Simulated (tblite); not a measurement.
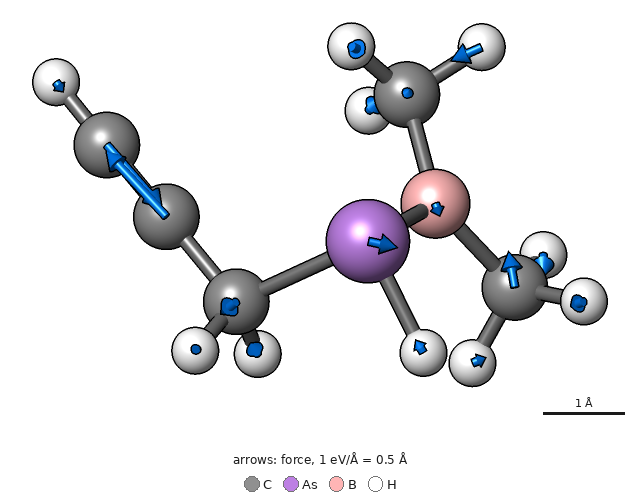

Starting geometry of C5H10AsB with the computed forces as blue arrows. The picture is a ball-and-stick view, seen at a tilt.

The calculation used tblite 0.8.0, GFN2-xTB geometry optimisation, gas phase. 

**Is this structure relaxed? If not, where do the atoms go?**

It isn't relaxed: the largest force vector, on a C atom, is 2.37 eV/Å. The final displacements have little in common with the starting forces (cosine between the two patterns 0.12). After 141 geometry steps the energy has fallen by 19.2 kJ/mol. An H atom moves most after the best rigid fit: 1.55 Å. Largest moves by element: H 1.55 Å, C 0.70 Å, As 0.29 Å, B 0.24 Å. Among the contacts that change: As–H 1.559 → 1.516 Å, As–C 1.983 → 2.023 Å, As–B 2.060 → 2.024 Å, C–C 1.223 → 1.199 Å. Among the angles between lasting bonds that change: B–C–H 109.8° → 114.3°, C–As–B 93.6° → 98.0°, H–C–H 109.6° → 105.9°. Among other motions, groups turn about As–B by about 35°, B–C by about 35°, B–C by about 25°.

Time and hardware: the GFN2-xTB geometry optimisation behind this (17 atoms in its input) took 1.6 s of wall time on one thread of Arm Neoverse N1, with a peak memory of 0.18 GiB. The host was shared, so the time is rough.
